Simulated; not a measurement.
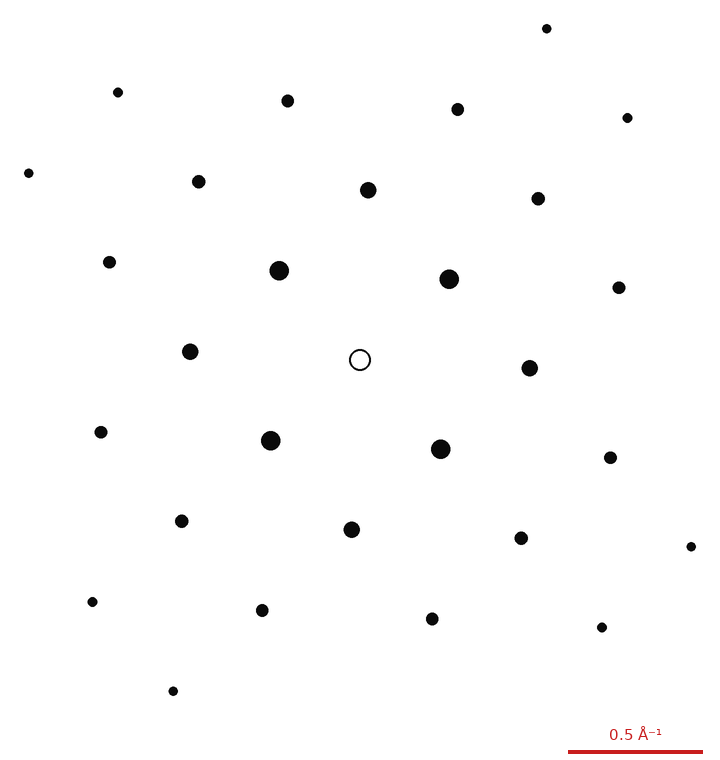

Kinematic zone-axis pattern, calculated for 120 keV electrons with B = 0.5 Å².

What net do the spots form, and what spacings does it show?

Answer. The spots form a square net with both shortest vectors at d = 2.22 Å, 90.0° apart.

What is the point symmetry of the pattern, intensities included?

Answer. 4mm. A fourfold pattern needs a tetragonal or cubic crystal seen along a 4 or -4 axis.

What was simulated?

Answer. This cannot be fixed from one zone alone; the pattern is [001] of Zn, space group Im-3m (No. 229), a = 3.14 Å. The net vectors are 1 -1 0 and 1 1 0. Structure: the input geometry of an electronic-structure calculation (not necessarily at equilibrium); the starting structure was generated, so it need not be a known form of this composition.

Cost: the HSE06 single point behind this took 97 s of wall time on 4 threads (processor not recorded). The program was a development build.
